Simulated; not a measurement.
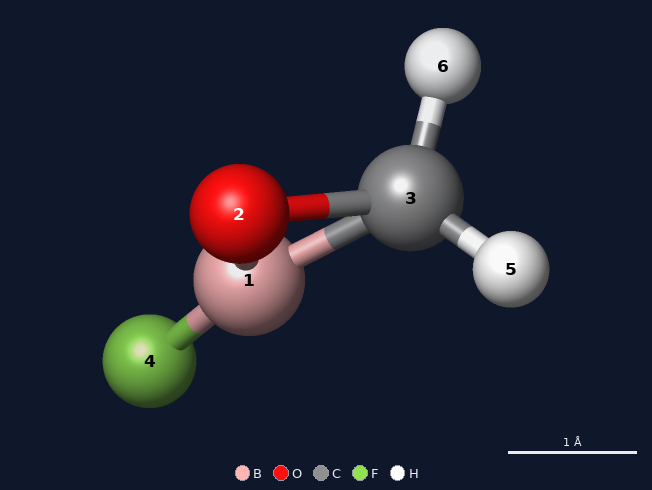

Orthographic view with a scale bar. The computed structure is the end point of a PBE0-D4/def2-TZVP optimisation.

Reconstruct the coordinates (Å) as seen: x to the right, y up, z towards the viewer, origin at the mean of the atomic positions.

```xyz
6
CH2BFO
B   -0.66  -0.38  -0.35
O   -0.74   0.14   0.86
C    0.60   0.26   0.13
F   -1.44  -1.02  -1.19
H    1.39  -0.30   0.63
H    0.85   1.30  -0.08
```

Run time: the PBE0-D4/def2-TZVP relaxation behind this (6 atoms in its input) took 18 s of wall time on 4 threads of Intel Xeon at 2.5 GHz. The host was shared with other jobs. The program was a development build.
